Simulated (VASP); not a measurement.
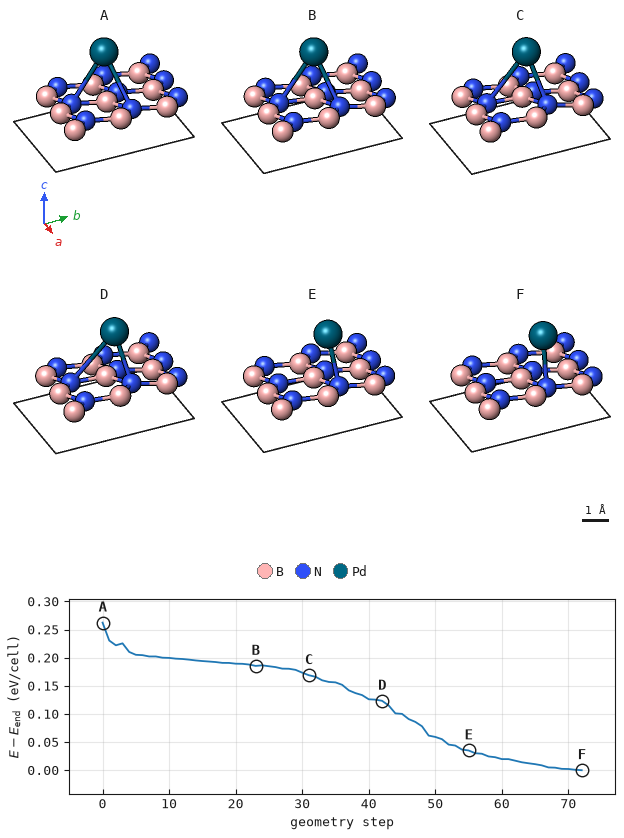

Frames of a relaxation of a slab of composition B₉PdN₉, marked on the history of the run. The picture is a ball-and-stick view of the cell of the calculation, outlined in the plane, without the vacuum (origin shifted), seen slightly off an axis.

The run lets the atoms move in a fixed cell.

All numbers below come from Kohn-Sham DFT of a periodic cell, PBE, VASP PAW PBE potentials, recommended (VASP 6.6.1).

Input file:
```
SYSTEM = B9PdN9
PREC     = Accurate       ! precision mode
ENCUT    = 520            ! plane-wave cutoff, eV
EDIFF    = 1E-7           ! SCF threshold, eV
ISMEAR   = -1             ! smearing method
SIGMA    = 0.02           ! smearing width, eV
LREAL    = Auto         
LASPH    = .True.         ! aspherical terms in the spheres
NELM     = 100            ! most SCF steps
ALGO     = Fast           ! electronic algorithm
ISIF     = 2              ! what is computed and relaxed
LWAVE    = .False.        ! write WAVECAR
LCHARG   = .False.        ! write CHGCAR
GGA      = PE             ! functional
IBRION   = 2              ! ionic algorithm
NSW      = 80             ! ionic steps
EDIFFG   = -0.03          ! ionic threshold
```

Run as
```bash
cat potpaw_PBE.64/B/POTCAR potpaw_PBE.64/N/POTCAR potpaw_PBE.64/Pd/POTCAR > POTCAR
mpirun -np 1 vasp_std > vasp.out
```

> What happens along the run?

The run was cut off at its time limit before the relaxation converged, so the last structure is only a point on the way. The energy falls by 0.262 eV per cell of the calculation in 72 geometry steps. Largest force component: 0.97 eV/Å at the start, 0.12 eV/Å at the end. The Pd atom moves most relative to the layer's centre: 1.03 Å within the plane. Largest moves by element: Pd 1.03 Å, B 0.11 Å, N 0.07 Å. The cell doesn't change. Near-neighbour distances that change, for instance: N–Pd 2.569 → 3.205 Å, N–Pd 2.529 → 2.137 Å, B–N 1.449 → 1.466 Å, B–N 1.449 → 1.444 Å. Among the angles between lasting bonds that change: B–N–Pd 112.2° → 91.5°, B–N–Pd 63.0° → 83.3°, B–N–Pd 94.4° → 89.0°. From step 0 to 23: a B atom moves most (0.13 Å), energy −77.0 meV per cell of the calculation. From step 23 to 31: the Pd atom moves most (0.24 Å), energy −16.6 meV per cell of the calculation. From step 31 to 42: the Pd atom moves most (0.19 Å), energy −45.4 meV per cell of the calculation. From step 42 to 55: the Pd atom moves most (0.24 Å), energy −88.3 meV per cell of the calculation. From step 55 to 72: the Pd atom moves most (0.30 Å), energy −35.1 meV per cell of the calculation.

The PBE relaxation behind this (19 atoms in its input) was stopped at its time limit after 89 min of wall time on one MPI rank of Intel Xeon 6975P-C (Granite Rapids). The host was shared, so the time is rough.
